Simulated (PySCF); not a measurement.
## C2H8OS: geometry relaxation

The run: geometry relaxation of C2H8OS. Method and program: PBE0-D3(BJ)/def2-SVPD geometry optimisation, gas phase (PySCF 2.14.0).

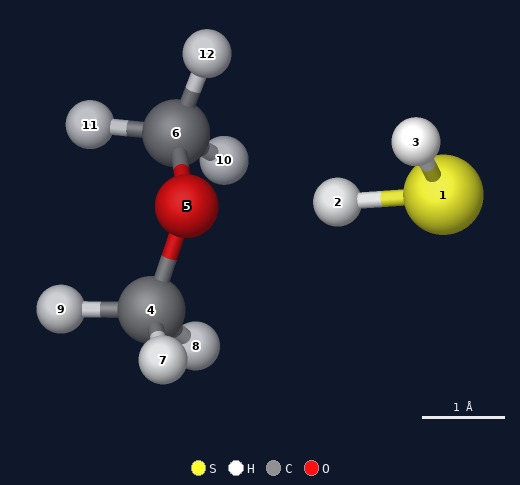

*The starting structure (ball-and-stick view, seen at a tilt; atoms are numbered from 1 in the order of the input).*

Bond lengths as drawn: C–H 1.08 to 1.14 Å, C–O 1.38 to 1.42 Å and H–S 1.30 to 1.36 Å.

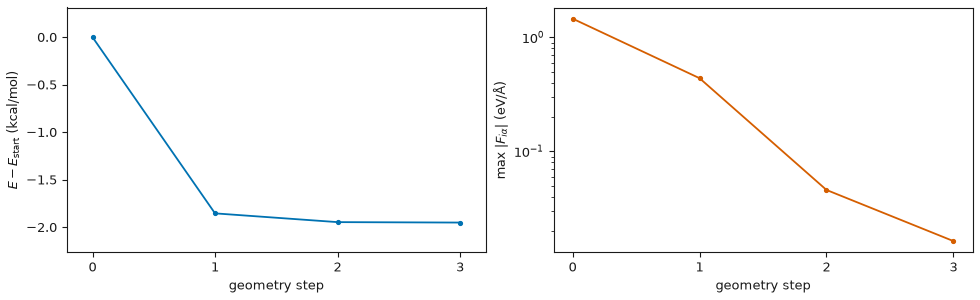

*Progress of the relaxation, step by step (steps are counted from 0).*

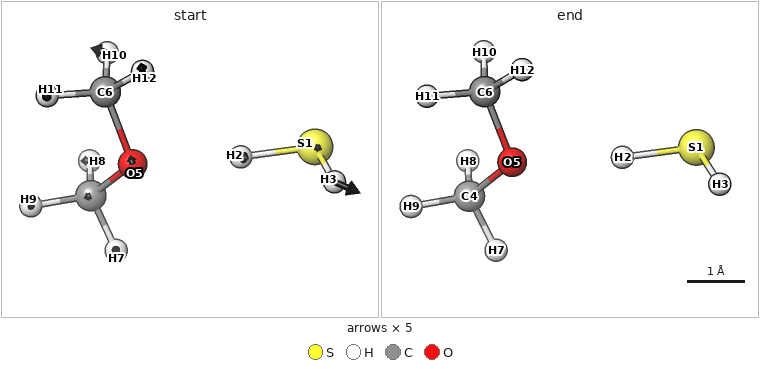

*Before (left) and after (right) the relaxation, at one scale (ball-and-stick view, seen at a tilt). The black arrows give the displacements, magnified 5 times.*

The atom that moves furthest after the best rigid fit is H3 (0.10 Å). Largest moves by element: H 0.10 Å, O 0.03 Å, S 0.03 Å, C 0.03 Å. Among the contacts that change: S1–H3 1.299 → 1.349 Å, C4–H9 1.136 → 1.105 Å, C4–O5 1.379 → 1.401 Å, C6–H10 1.084 → 1.105 Å. Over 3 geometry steps the energy falls by 1.95 kcal/mol. The largest force component goes from 1.5 to 0.016 eV/Å. (Atoms are counted from 1 in the order of the input.)

The input and output of the run follow.

## Input
```
{"job": {"xc": "PBE0", "basis": "def2-SVPD", "d3": "d3bj", "grid": 2, "kind": "geom", "shake": 0.01}, "charge": 0, "multiplicity": 1, "parts": [{"atoms": "0-2", "charge": 0, "multiplicity": 1}, {"atoms": "3-11", "charge": 0, "multiplicity": 1}]}
S      0.386942     0.009987    -0.105876
H     -0.746569     0.542080     0.421492
H      0.362735    -0.970161     0.746925
C     -3.317531     1.681810     0.316924
O     -2.316417     1.415208     1.227273
C     -1.900447     2.579832     1.929149
H     -3.564718     0.734478    -0.172771
H     -3.024706     2.424934    -0.431475
H     -4.248365     2.050113     0.854200
H     -1.511725     3.329044     1.249346
H     -2.732083     3.004945     2.514135
H     -1.099180     2.264769     2.616242
```

The first line tells a small driver script what to run in PySCF; the rest is the geometry in Å.

Launched with:
```bash
OMP_NUM_THREADS=1 python <driver script> task.json out
```

## Log
```
step   0  E = -553.87576085  max force = 0.028363
step   1  E = -553.87871589  max force = 0.008515
step   2  E = -553.87886283  max force = 0.000891
step   3  E = -553.87887011  max force = 0.000317
optimisation converged
```

## Trajectory as extended XYZ (Å, eV, eV/Å), 4 frames, from step=0 to step=3
```
12
Properties=species:S:1:pos:R:3:forces:R:3 step=0 energy=-15071.72714
S     0.3869    0.0100   -0.1059    0.0304   1.0899  -0.9512
H    -0.7466    0.5421    0.4215   -0.0575   0.0859  -0.0195
H     0.3627   -0.9702    0.7469    0.0519  -1.1962   0.9658
C    -3.3175    1.6818    0.3169   -1.4585  -0.0553   0.3912
O    -2.3164    1.4152    1.2273    0.7425   0.6200   0.7174
C    -1.9004    2.5798    1.9291   -0.0421  -1.1211   0.3840
H    -3.5647    0.7345   -0.1728   -0.0607  -0.0084  -0.1778
H    -3.0247    2.4249   -0.4315    0.1171   0.2210  -0.2338
H    -4.2484    2.0501    0.8542    0.6593  -0.2026  -0.5192
H    -1.5117    3.3290    1.2493    0.1969   0.4583  -0.4423
H    -2.7321    3.0050    2.5141   -0.0608   0.0050  -0.0224
H    -1.0992    2.2648    2.6162   -0.1186   0.1036  -0.0921
12
Properties=species:S:1:pos:R:3:forces:R:3 step=1 energy=-15071.80755
S     0.4125   -0.0248   -0.0495   -0.0305  -0.1592   0.1591
H    -0.7185    0.5249    0.4744    0.0195  -0.0055  -0.0022
H     0.3984   -1.0563    0.8332    0.0064   0.1655  -0.1502
C    -3.3275    1.7273    0.3106    0.4379  -0.0523  -0.2055
O    -2.2972    1.4932    1.2358   -0.1472  -0.1307  -0.1185
C    -1.8965    2.6417    1.9223    0.0129   0.1845  -0.0372
H    -3.5519    0.7784   -0.1904    0.0057  -0.0192   0.0187
H    -3.0129    2.4664   -0.4525   -0.0479  -0.0480   0.0584
H    -4.2293    2.0961    0.8065   -0.2944   0.1220   0.1773
H    -1.5195    3.4149    1.2245   -0.0239  -0.0383   0.0541
H    -2.7318    3.0724    2.5045    0.0242  -0.0123   0.0012
H    -1.0887    2.3581    2.6048    0.0373  -0.0066   0.0448
12
Properties=species:S:1:pos:R:3:forces:R:3 step=2 energy=-15071.81155
S     0.4101   -0.0256   -0.0464   -0.0041  -0.0179   0.0186
H    -0.7187    0.5237    0.4803   -0.0010   0.0025   0.0045
H     0.3982   -1.0538    0.8284    0.0035   0.0138  -0.0196
C    -3.3237    1.7268    0.3054    0.0269   0.0035   0.0338
O    -2.2970    1.4918    1.2310   -0.0330   0.0044  -0.0237
C    -1.8950    2.6428    1.9203    0.0205   0.0458   0.0081
H    -3.5481    0.7749   -0.1905   -0.0146  -0.0004   0.0037
H    -3.0139    2.4637   -0.4581   -0.0109   0.0028   0.0110
H    -4.2346    2.0997    0.8092    0.0273  -0.0157  -0.0303
H    -1.5188    3.4176    1.2271   -0.0082  -0.0181  -0.0003
H    -2.7292    3.0712    2.5045   -0.0028  -0.0146  -0.0010
H    -1.0866    2.3585    2.6047   -0.0036  -0.0063  -0.0048
12
Properties=species:S:1:pos:R:3:forces:R:3 step=3 energy=-15071.81174
S     0.4087   -0.0251   -0.0455   -0.0008   0.0037  -0.0017
H    -0.7192    0.5234    0.4840   -0.0014   0.0004   0.0049
H     0.3990   -1.0549    0.8260    0.0011  -0.0061  -0.0006
C    -3.3220    1.7267    0.3048    0.0132  -0.0033   0.0163
O    -2.2967    1.4926    1.2310   -0.0146  -0.0041  -0.0117
C    -1.8948    2.6443    1.9199    0.0063   0.0148   0.0067
H    -3.5483    0.7746   -0.1900   -0.0024   0.0000   0.0001
H    -3.0130    2.4635   -0.4584   -0.0007   0.0041  -0.0025
H    -4.2330    2.0998    0.8062    0.0029  -0.0036  -0.0069
H    -1.5211    3.4184    1.2253   -0.0023  -0.0020  -0.0016
H    -2.7293    3.0699    2.5053    0.0000  -0.0035   0.0009
H    -1.0853    2.3598    2.6028   -0.0013  -0.0004  -0.0038
```

## Key numbers

```tsv
quantity	value
outcome	converged
total energy	−553.878870 hartree
dipole moment	2.58 D
point group	C1
hardware	1 CPU thread, shared host
wall time	25 s
peak memory	0.73 GiB
```

Hardware: one thread of Arm Neoverse V2. The machine was shared with other jobs.
